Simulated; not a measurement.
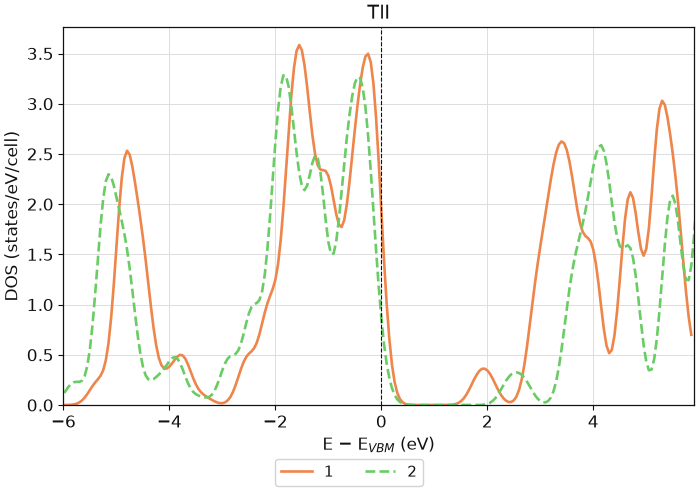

Total densities of states of TlI, space group Pm-3m, 2 atoms in the cell, CsCl type, by two methods on the same cell. The curves are built from the levels of the k mesh with Gaussians 0.4 eV wide, which also blur the band edges. Each is counted from its own valence-band top.

Which curve is which? The methods: PBE, HSE06.

1 is PBE; 2 is HSE06. PBE gives a gap of 1.82 eV and HSE06 gives a gap of 2.41 eV.

Settings. PBE: DFT, PBE, plane waves, PAW, no spin polarisation, 4×4×4 k mesh, 420 eV cutoff. HSE06: DFT, HSE06, plane waves, PAW, no spin polarisation, 4×4×4 k mesh, 420 eV cutoff.

Spin-orbit coupling is left out, which matters for Tl and I.

Time and hardware: of two timed runs behind this (inputs of 2 atoms), the shorter needed 0.62 s of wall time and the longer 10 s, on 4 threads of Arm Neoverse V1. The hosts were shared with other jobs. The program was a development build.
